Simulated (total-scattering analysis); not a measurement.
# The surroundings of an atom in liquid MgCl₂

72 atoms of liquid MgCl₂ at 1050 K were simulated by ab initio molecular dynamics, DFT, LDA, Gaussian and plane waves, DZVP-MOLOPT-SR basis, GTH potentials, 400 Ry, CSVR thermostat, no spin, fixed volume, run in CP2K. The density is 1.67 g/cm³. All curves are averages over 0.8 ps. Such a short run of a small cell gives bond lengths well, but not slow rearrangements or the number of rare bonds. How it was made: a classical melt of SiO2 with the elements renamed and the cell rescaled, then run at 1210 K with a minimal basis and set to 1050 K at once.

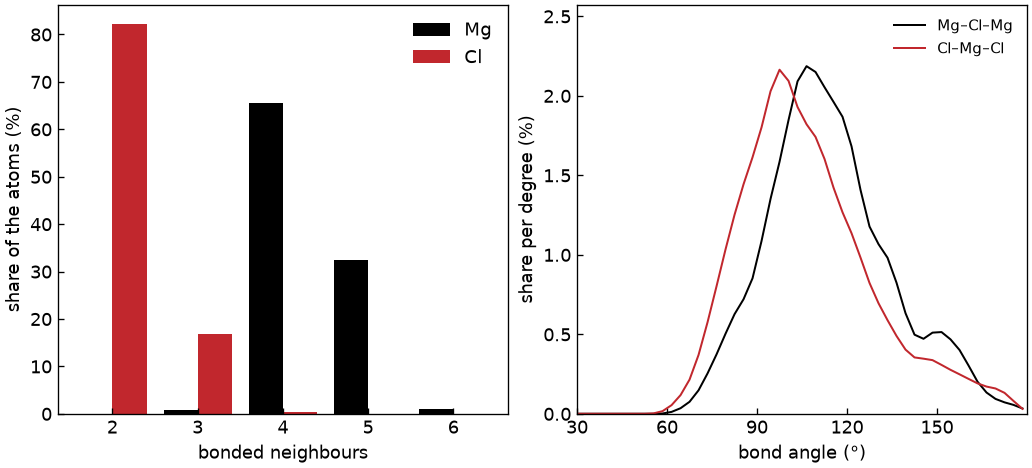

Two atoms count as bonded up to 3.24 Å for Mg–Cl, the first minimum of their pair function; no other pairs are counted. 66 % of the Mg atoms have four neighbours (4.34 on average). 82 % of the Cl atoms have two neighbours (2.17 on average). The Mg–Cl–Mg angle is most common between 100° and 118°. The Cl–Mg–Cl angle is most often about 98°.

The run (CP2K, dynamics, LDA, MgCl2, 72 atoms, basis DZVP) took 40 min on 8 MPI ranks of Arm Neoverse V2, shared host.
